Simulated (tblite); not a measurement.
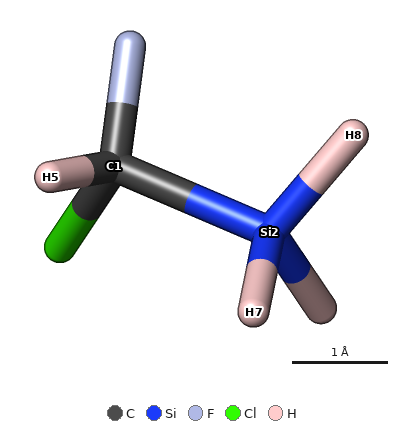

Fig. 1: The input geometry (stick view, seen at a tilt; atoms are numbered from 1 in the order of the input). Bond lengths as drawn: C–Cl 1.75 Å, C–F 1.30 Å, C–H 1.02 Å, C–Si 1.85 Å and H–Si 1.38 to 1.44 Å.

**Geometry relaxation, with input and output: CH4ClFSi**

CH4ClFSi, computed with GFN2-xTB geometry optimisation, gas phase (tblite 0.8.0).

### The program's output
```
step      E/eV     max force
  0    -412.57705    3.196
  1    -412.87848    1.479
  2    -412.96993    0.725
  3    -413.02214    0.487
  4    -413.03562    0.362
  5    -413.04260    0.207
  6    -413.04564    0.150
  7    -413.04707    0.098
  8    -413.04763    0.069
  9    -413.04805    0.083
 10    -413.04859    0.096
 11    -413.04922    0.086
 12    -413.04975    0.074
 13    -413.05001    0.041
 14    -413.05011    0.032
 15    -413.05020    0.032
 16    -413.05033    0.056
 17    -413.05056    0.073
 18    -413.05089    0.072
 19    -413.05130    0.077
 20    -413.05178    0.071
 21    -413.05239    0.079
 22    -413.05336    0.122
 23    -413.05491    0.150
 24    -413.05695    0.181
 25    -413.05931    0.185
 26    -413.06194    0.147
 27    -413.06476    0.206
 28    -413.06689    0.315
 29    -413.06917    0.277
 30    -413.07195    0.115
 31    -413.07326    0.089
 32    -413.07483    0.130
 33    -413.07660    0.188
 34    -413.08013    0.241
 35    -413.08501    0.217
 36    -413.08851    0.143
 37    -413.08822    0.229
 38    -413.09010    0.056
 39    -413.09039    0.045
 40    -413.09098    0.046
 41    -413.09144    0.052
 42    -413.09192    0.052
 43    -413.09213    0.032
 44    -413.09222    0.021
 45    -413.09227    0.018
 46    -413.09232    0.019
 47    -413.09238    0.021
 48    -413.09244    0.017
 49    -413.09247    0.011
 50    -413.09248    0.009
 51    -413.09249    0.012
 52    -413.09251    0.014
 53    -413.09252    0.010
 54    -413.09253    0.005
```

### Trajectory as extended XYZ (Å, eV, eV/Å), 28 frames, from step=0 to step=54
```
8
Properties=species:S:1:pos:R:3:forces:R:3 step=0 energy=-412.57705
C     0.5273    1.7123   -0.8378    0.0830  -2.2050   0.2580
Si   -0.1136    0.6809    0.5590   -0.8320  -2.0200   0.1180
F     1.4388    2.5042   -0.3693    2.2610   2.1530   0.6860
Cl    1.2096    0.6603   -2.0540    0.4230  -0.4670  -0.9060
H    -0.2344    2.2424   -1.2528   -1.9780   1.8840  -1.6060
H     0.4195   -0.6556    0.4602    0.2050  -0.3330  -0.0750
H    -1.5390    0.6062    0.4850   -0.7600   0.0130  -0.1680
H     0.2400    1.2479    1.7690    0.5990   0.9750   1.6940
8
Properties=species:S:1:pos:R:3:forces:R:3 step=2 energy=-412.96993
C     0.5285    1.6854   -0.8385   -0.0670   0.4690   0.0530
Si   -0.1354    0.6299    0.5805   -0.1500  -0.2020   0.6540
F     1.4840    2.5478   -0.3602   -0.0540  -0.0070  -0.3190
Cl    1.2228    0.6478   -2.0806    0.1840  -0.0180  -0.3370
H    -0.2690    2.2828   -1.2879    0.2590   0.2130  -0.2210
H     0.4286   -0.6737    0.4576    0.2810  -0.6660  -0.0500
H    -1.5661    0.6064    0.4792   -0.5910  -0.0210  -0.1200
H     0.2548    1.2722    1.8092    0.1370   0.2320   0.3410
8
Properties=species:S:1:pos:R:3:forces:R:3 step=4 energy=-413.03562
C     0.5248    1.6985   -0.8353   -0.0920   0.0030   0.1020
Si   -0.1481    0.6065    0.6161    0.0250   0.0640   0.0570
F     1.4918    2.5579   -0.3754   -0.1990  -0.1470  -0.2650
Cl    1.2340    0.6467   -2.1020   -0.0520   0.2340   0.0680
H    -0.2627    2.3038   -1.3081    0.3500   0.0100  -0.0340
H     0.4438   -0.7094    0.4552    0.0160  -0.1110   0.0480
H    -1.6004    0.6049    0.4720   -0.0440  -0.0440  -0.0140
H     0.2651    1.2896    1.8366   -0.0040  -0.0080   0.0390
8
Properties=species:S:1:pos:R:3:forces:R:3 step=6 energy=-413.04564
C     0.5192    1.6984   -0.8300   -0.0420  -0.1440   0.0130
Si   -0.1499    0.6034    0.6254   -0.0030  -0.0240  -0.0320
F     1.4856    2.5545   -0.3907    0.0360   0.0250  -0.0300
Cl    1.2333    0.6585   -2.1029   -0.0480   0.1010   0.0280
H    -0.2454    2.3097   -1.3150    0.0510   0.0580  -0.0680
H     0.4467   -0.7205    0.4579   -0.0600   0.0690   0.0750
H    -1.6082    0.6021    0.4701    0.0890  -0.0460   0.0170
H     0.2669    1.2925    1.8444   -0.0230  -0.0400  -0.0030
8
Properties=species:S:1:pos:R:3:forces:R:3 step=8 energy=-413.04763
C     0.5164    1.6936   -0.8288    0.0110   0.0300  -0.0330
Si   -0.1499    0.6030    0.6255   -0.0040  -0.0090   0.0090
F     1.4848    2.5535   -0.3951    0.0380   0.0050   0.0270
Cl    1.2307    0.6655   -2.1016   -0.0080  -0.0050  -0.0450
H    -0.2388    2.3125   -1.3186   -0.0210   0.0330  -0.0370
H     0.4442   -0.7191    0.4623   -0.0280   0.0150   0.0610
H    -1.6049    0.5991    0.4707    0.0270  -0.0420   0.0090
H     0.2657    1.2904    1.8448   -0.0150  -0.0250   0.0090
8
Properties=species:S:1:pos:R:3:forces:R:3 step=10 energy=-413.04859
C     0.5160    1.6939   -0.8307    0.0160   0.0920  -0.0210
Si   -0.1500    0.6025    0.6261    0.0230   0.0550  -0.0120
F     1.4874    2.5532   -0.3952   -0.0110  -0.0360   0.0090
Cl    1.2287    0.6685   -2.1047    0.0000  -0.0230  -0.0480
H    -0.2371    2.3166   -1.3233    0.0060   0.0010   0.0100
H     0.4409   -0.7178    0.4695    0.0100  -0.0480   0.0420
H    -1.6016    0.5942    0.4717   -0.0380  -0.0350  -0.0010
H     0.2639    1.2874    1.8460   -0.0070  -0.0070   0.0220
8
Properties=species:S:1:pos:R:3:forces:R:3 step=12 energy=-413.04975
C     0.5161    1.6991   -0.8347    0.0070   0.0180   0.0020
Si   -0.1489    0.6047    0.6261    0.0220   0.0520  -0.0470
F     1.4913    2.5513   -0.3951   -0.0190  -0.0260  -0.0090
Cl    1.2258    0.6717   -2.1129   -0.0110  -0.0070  -0.0120
H    -0.2342    2.3237   -1.3303    0.0210  -0.0020   0.0440
H     0.4370   -0.7195    0.4832    0.0290  -0.0370   0.0170
H    -1.5999    0.5843    0.4728   -0.0490  -0.0160  -0.0110
H     0.2611    1.2832    1.8502   -0.0010   0.0160   0.0160
8
Properties=species:S:1:pos:R:3:forces:R:3 step=14 energy=-413.05011
C     0.5166    1.7009   -0.8360    0.0050  -0.0270   0.0010
Si   -0.1479    0.6071    0.6241   -0.0090  -0.0090  -0.0100
F     1.4921    2.5499   -0.3952    0.0120   0.0010  -0.0050
Cl    1.2243    0.6724   -2.1159   -0.0150   0.0020  -0.0030
H    -0.2328    2.3261   -1.3304    0.0030   0.0140   0.0290
H     0.4370   -0.7211    0.4881    0.0160   0.0120   0.0100
H    -1.6012    0.5806    0.4725   -0.0060  -0.0070  -0.0130
H     0.2601    1.2827    1.8520   -0.0060   0.0140  -0.0110
8
Properties=species:S:1:pos:R:3:forces:R:3 step=16 energy=-413.05033
C     0.5174    1.6999   -0.8364    0.0030  -0.0010   0.0030
Si   -0.1480    0.6079    0.6220   -0.0230  -0.0360   0.0360
F     1.4930    2.5489   -0.3956    0.0250  -0.0040  -0.0010
Cl    1.2223    0.6724   -2.1173   -0.0120   0.0000  -0.0110
H    -0.2319    2.3277   -1.3267   -0.0080   0.0110   0.0100
H     0.4389   -0.7209    0.4908    0.0080   0.0270   0.0070
H    -1.6027    0.5787    0.4711    0.0200  -0.0040  -0.0140
H     0.2591    1.2840    1.8514   -0.0140   0.0070  -0.0300
8
Properties=species:S:1:pos:R:3:forces:R:3 step=18 energy=-413.05089
C     0.5197    1.6980   -0.8373   -0.0110   0.0550   0.0250
Si   -0.1502    0.6073    0.6195   -0.0110  -0.0310   0.0640
F     1.4988    2.5449   -0.3973    0.0320  -0.0370   0.0050
Cl    1.2149    0.6736   -2.1239   -0.0140   0.0010  -0.0160
H    -0.2291    2.3348   -1.3171   -0.0160  -0.0130  -0.0200
H     0.4446   -0.7187    0.5016    0.0080   0.0150  -0.0060
H    -1.6050    0.5708    0.4658    0.0370   0.0000  -0.0180
H     0.2544    1.2878    1.8480   -0.0250   0.0090  -0.0340
8
Properties=species:S:1:pos:R:3:forces:R:3 step=20 energy=-413.05178
C     0.5223    1.6980   -0.8370   -0.0240   0.0490   0.0390
Si   -0.1540    0.6047    0.6190    0.0350   0.0170   0.0070
F     1.5117    2.5352   -0.4000    0.0240  -0.0640   0.0170
Cl    1.2004    0.6768   -2.1369   -0.0350   0.0170   0.0100
H    -0.2248    2.3472   -1.3035   -0.0140  -0.0330  -0.0380
H     0.4545   -0.7145    0.5212    0.0190  -0.0220  -0.0260
H    -1.6061    0.5562    0.4554    0.0230   0.0020  -0.0240
H     0.2442    1.2949    1.8412   -0.0270   0.0350   0.0150
8
Properties=species:S:1:pos:R:3:forces:R:3 step=22 energy=-413.05336
C     0.5243    1.7013   -0.8327   -0.0120  -0.0450  -0.0040
Si   -0.1575    0.6008    0.6191    0.0770   0.0540  -0.0770
F     1.5361    2.5130   -0.4026   -0.0020  -0.0480   0.0370
Cl    1.1723    0.6841   -2.1567   -0.0700   0.0290   0.0520
H    -0.2194    2.3645   -1.2843    0.0030  -0.0130  -0.0300
H     0.4732   -0.7085    0.5503    0.0260  -0.0420  -0.0450
H    -1.6050    0.5326    0.4353    0.0050  -0.0010  -0.0260
H     0.2242    1.3108    1.8308   -0.0260   0.0670   0.0930
8
Properties=species:S:1:pos:R:3:forces:R:3 step=24 energy=-413.05695
C     0.5279    1.7054   -0.8220    0.0400  -0.1350  -0.1130
Si   -0.1588    0.5949    0.6153    0.0810   0.0330  -0.0510
F     1.5916    2.4546   -0.4048   -0.0970  -0.0040   0.0410
Cl    1.0992    0.7032   -2.1954   -0.0920   0.0000   0.0640
H    -0.2071    2.4004   -1.2397    0.0720   0.0470   0.0170
H     0.5201   -0.6952    0.6098    0.0000   0.0150  -0.0690
H    -1.5983    0.4801    0.3850    0.0480  -0.0100  -0.0170
H     0.1737    1.3552    1.8111   -0.0510   0.0530   0.1280
8
Properties=species:S:1:pos:R:3:forces:R:3 step=26 energy=-413.06194
C     0.5315    1.7019   -0.8161    0.0240  -0.0420  -0.1020
Si   -0.1521    0.5933    0.6104   -0.0160  -0.0080   0.1250
F     1.6347    2.3951   -0.4033   -0.0910   0.0560   0.0190
Cl    1.0227    0.7222   -2.2223   -0.0280  -0.1150  -0.0710
H    -0.1903    2.4312   -1.1985    0.1060   0.0850   0.0560
H     0.5632   -0.6792    0.6542   -0.0140   0.0720  -0.0740
H    -1.5822    0.4337    0.3363    0.0920  -0.0160   0.0030
H     0.1207    1.4004    1.7985   -0.0730  -0.0320   0.0450
8
Properties=species:S:1:pos:R:3:forces:R:3 step=28 energy=-413.06689
C     0.5351    1.6911   -0.8210   -0.0880   0.1520   0.1330
Si   -0.1424    0.5957    0.6131   -0.1110   0.0260   0.1680
F     1.6581    2.3461   -0.4007    0.1150   0.0660  -0.0250
Cl    0.9509    0.7327   -2.2459    0.0660  -0.2110  -0.2240
H    -0.1609    2.4635   -1.1621    0.0100   0.0520   0.0170
H     0.5959   -0.6584    0.6830    0.0400   0.0320  -0.0490
H    -1.5552    0.3923    0.2961    0.0230  -0.0260   0.0170
H     0.0667    1.4354    1.7968   -0.0560  -0.0910  -0.0360
8
Properties=species:S:1:pos:R:3:forces:R:3 step=30 energy=-413.07195
C     0.5367    1.6934   -0.8189    0.0230   0.0840   0.0750
Si   -0.1461    0.5943    0.6174   -0.0250   0.0130   0.0360
F     1.6800    2.3237   -0.4046    0.0030  -0.0300  -0.0860
Cl    0.9176    0.7352   -2.2708    0.0060  -0.0500  -0.0020
H    -0.1467    2.4863   -1.1406    0.0310  -0.0030  -0.0040
H     0.6150   -0.6480    0.7102    0.0100   0.0760  -0.0540
H    -1.5480    0.3643    0.2755    0.0110  -0.0210   0.0250
H     0.0398    1.4492    1.7910   -0.0590  -0.0690   0.0090
8
Properties=species:S:1:pos:R:3:forces:R:3 step=32 energy=-413.07483
C     0.5383    1.6947   -0.8125    0.0370  -0.0140  -0.0210
Si   -0.1453    0.5955    0.6242   -0.0100   0.0410  -0.0770
F     1.7006    2.2911   -0.4112    0.0690  -0.0120  -0.0760
Cl    0.8731    0.7380   -2.2884   -0.0170   0.0240   0.1270
H    -0.1267    2.5071   -1.1190   -0.0140   0.0060  -0.0160
H     0.6379   -0.6288    0.7260    0.0420   0.0340  -0.0260
H    -1.5303    0.3355    0.2516   -0.0640  -0.0320   0.0270
H     0.0007    1.4653    1.7885   -0.0440  -0.0460   0.0620
8
Properties=species:S:1:pos:R:3:forces:R:3 step=34 energy=-413.08013
C     0.5452    1.6985   -0.8011    0.0350  -0.0300  -0.1750
Si   -0.1450    0.6036    0.6292   -0.0490  -0.0200  -0.0910
F     1.7517    2.2185   -0.4348    0.0910   0.0180  -0.0570
Cl    0.7766    0.7489   -2.3114   -0.0280   0.0760   0.2270
H    -0.0844    2.5507   -1.0746    0.0030  -0.0100  -0.0050
H     0.6896   -0.5831    0.7603    0.0500   0.0320   0.0060
H    -1.4984    0.2695    0.2046   -0.0760  -0.0160   0.0360
H    -0.0872    1.4920    1.7870   -0.0260  -0.0500   0.0590
8
Properties=species:S:1:pos:R:3:forces:R:3 step=36 energy=-413.08851
C     0.5582    1.7080   -0.7948    0.0250   0.0060  -0.1410
Si   -0.1523    0.6189    0.6282   -0.0210  -0.1030  -0.0270
F     1.8122    2.1456   -0.4818    0.0170   0.0390   0.0190
Cl    0.6776    0.7574   -2.3104   -0.0400   0.0200   0.1170
H    -0.0317    2.5975   -1.0350    0.0290   0.0080  -0.0150
H     0.7459   -0.5184    0.7851    0.0330   0.0300   0.0290
H    -1.4705    0.1949    0.1694   -0.0380   0.0370   0.0190
H    -0.1913    1.4948    1.7986   -0.0050  -0.0370  -0.0010
8
Properties=species:S:1:pos:R:3:forces:R:3 step=38 energy=-413.09010
C     0.5619    1.7107   -0.7994   -0.0090   0.0170   0.0290
Si   -0.1563    0.6188    0.6243    0.0300  -0.0450  -0.0120
F     1.8198    2.1451   -0.4910   -0.0140   0.0270   0.0360
Cl    0.6725    0.7561   -2.3024   -0.0370  -0.0400  -0.0100
H    -0.0262    2.6027   -1.0337    0.0280   0.0170  -0.0320
H     0.7514   -0.5096    0.7869    0.0310   0.0110   0.0160
H    -1.4750    0.1891    0.1722   -0.0230   0.0430  -0.0020
H    -0.1999    1.4857    1.8024   -0.0070  -0.0300  -0.0240
8
Properties=species:S:1:pos:R:3:forces:R:3 step=40 energy=-413.09098
C     0.5599    1.7102   -0.7998    0.0040  -0.0050   0.0220
Si   -0.1548    0.6125    0.6224   -0.0030   0.0230  -0.0230
F     1.8095    2.1619   -0.4814   -0.0180   0.0020   0.0120
Cl    0.6893    0.7505   -2.3003   -0.0220  -0.0160   0.0170
H    -0.0350    2.5951   -1.0421    0.0110   0.0150  -0.0290
H     0.7452   -0.5200    0.7822    0.0420  -0.0180   0.0060
H    -1.4847    0.2066    0.1794   -0.0030   0.0270   0.0000
H    -0.1811    1.4817    1.7988   -0.0110  -0.0290  -0.0040
8
Properties=species:S:1:pos:R:3:forces:R:3 step=42 energy=-413.09192
C     0.5606    1.7132   -0.7977   -0.0040  -0.0070   0.0010
Si   -0.1539    0.6103    0.6190   -0.0220   0.0470   0.0030
F     1.8095    2.1665   -0.4810   -0.0040  -0.0180   0.0030
Cl    0.6839    0.7410   -2.2917    0.0010  -0.0060   0.0100
H    -0.0305    2.5977   -1.0485   -0.0160   0.0170  -0.0150
H     0.7545   -0.5155    0.7763    0.0290  -0.0290  -0.0020
H    -1.4893    0.2142    0.1822    0.0170   0.0090  -0.0130
H    -0.1867    1.4710    1.8005   -0.0010  -0.0130   0.0120
8
Properties=species:S:1:pos:R:3:forces:R:3 step=44 energy=-413.09222
C     0.5610    1.7154   -0.7963   -0.0110   0.0000  -0.0100
Si   -0.1533    0.6131    0.6198   -0.0040   0.0060   0.0110
F     1.8140    2.1590   -0.4840    0.0050  -0.0110   0.0000
Cl    0.6709    0.7379   -2.2879    0.0090  -0.0090   0.0040
H    -0.0236    2.6035   -1.0499   -0.0150   0.0150   0.0010
H     0.7638   -0.5086    0.7740    0.0030   0.0000   0.0010
H    -1.4844    0.2105    0.1787    0.0030   0.0030  -0.0190
H    -0.2002    1.4677    1.8048    0.0100  -0.0040   0.0130
8
Properties=species:S:1:pos:R:3:forces:R:3 step=46 energy=-413.09232
C     0.5597    1.7159   -0.7969   -0.0120  -0.0020   0.0050
Si   -0.1530    0.6143    0.6214    0.0080  -0.0080  -0.0090
F     1.8125    2.1590   -0.4829    0.0040   0.0010  -0.0030
Cl    0.6727    0.7360   -2.2862    0.0050  -0.0120  -0.0010
H    -0.0252    2.6036   -1.0528   -0.0040   0.0070   0.0060
H     0.7636   -0.5097    0.7709   -0.0060   0.0150   0.0030
H    -1.4834    0.2130    0.1782   -0.0070   0.0000  -0.0160
H    -0.1987    1.4665    1.8077    0.0120   0.0000   0.0150
8
Properties=species:S:1:pos:R:3:forces:R:3 step=48 energy=-413.09244
C     0.5572    1.7164   -0.7978   -0.0020  -0.0050   0.0150
Si   -0.1530    0.6142    0.6218    0.0040   0.0000  -0.0170
F     1.8074    2.1654   -0.4805    0.0000   0.0090  -0.0030
Cl    0.6831    0.7307   -2.2824   -0.0050  -0.0040  -0.0010
H    -0.0311    2.6010   -1.0580    0.0060  -0.0070   0.0020
H     0.7602   -0.5132    0.7648   -0.0070   0.0120   0.0020
H    -1.4866    0.2217    0.1798   -0.0050  -0.0040  -0.0090
H    -0.1890    1.4623    1.8115    0.0080   0.0000   0.0110
8
Properties=species:S:1:pos:R:3:forces:R:3 step=50 energy=-413.09248
C     0.5567    1.7165   -0.7976    0.0070  -0.0020   0.0030
Si   -0.1534    0.6143    0.6209   -0.0060   0.0050   0.0020
F     1.8058    2.1686   -0.4805    0.0010   0.0070   0.0020
Cl    0.6866    0.7279   -2.2804   -0.0090   0.0020   0.0010
H    -0.0326    2.6000   -1.0593    0.0020  -0.0080  -0.0030
H     0.7592   -0.5130    0.7628   -0.0020   0.0000   0.0010
H    -1.4886    0.2246    0.1802    0.0020  -0.0030  -0.0080
H    -0.1854    1.4596    1.8132    0.0050  -0.0020   0.0020
8
Properties=species:S:1:pos:R:3:forces:R:3 step=52 energy=-413.09251
C     0.5571    1.7166   -0.7971    0.0070   0.0030  -0.0070
Si   -0.1539    0.6150    0.6206   -0.0060   0.0000   0.0120
F     1.8062    2.1690   -0.4810    0.0010   0.0030   0.0020
Cl    0.6853    0.7272   -2.2798   -0.0060   0.0020   0.0040
H    -0.0320    2.5996   -1.0594   -0.0030  -0.0020  -0.0030
H     0.7593   -0.5116    0.7627   -0.0010  -0.0040   0.0010
H    -1.4885    0.2240    0.1788    0.0040   0.0000  -0.0060
H    -0.1853    1.4587    1.8144    0.0020  -0.0020  -0.0030
8
Properties=species:S:1:pos:R:3:forces:R:3 step=54 energy=-413.09253
C     0.5573    1.7166   -0.7969    0.0010   0.0030  -0.0030
Si   -0.1542    0.6154    0.6213    0.0010  -0.0030   0.0030
F     1.8058    2.1702   -0.4804   -0.0010   0.0010  -0.0020
Cl    0.6851    0.7266   -2.2791   -0.0010  -0.0010   0.0030
H    -0.0326    2.5987   -1.0607   -0.0010   0.0020   0.0010
H     0.7586   -0.5119    0.7622   -0.0020  -0.0030   0.0020
H    -1.4882    0.2247    0.1773    0.0030   0.0020  -0.0020
H    -0.1836    1.4582    1.8156   -0.0010  -0.0010  -0.0030
```

This output came from the following input.

### The input
```
{"job": {"kind": "relax", "xc": "GFN2-xTB", "basis": "xTB"}, "charge": 0, "multiplicity": 1}
C      0.527307     1.712263    -0.837847
Si    -0.113627     0.680868     0.558954
F      1.438824     2.504215    -0.369313
Cl     1.209616     0.660278    -2.053952
H     -0.234405     2.242368    -1.252796
H      0.419547    -0.655632     0.460229
H     -1.539030     0.606241     0.485013
H      0.239978     1.247949     1.768975
```

The first line tells a small driver script what to run in tblite; the rest is the geometry in Å.

Launch command:
```bash
OMP_NUM_THREADS=1 python <driver script> task.json out
```

### Summary

| quantity | value |
| --- | --- |
| outcome | converged |
| total energy | −413.0925 eV |
| hardware | 1 CPU thread, shared host |
| wall time | 0.58 s |
| peak memory | 0.24 GiB |

Hardware: one thread of Arm Neoverse V1. The machine was shared with other jobs.
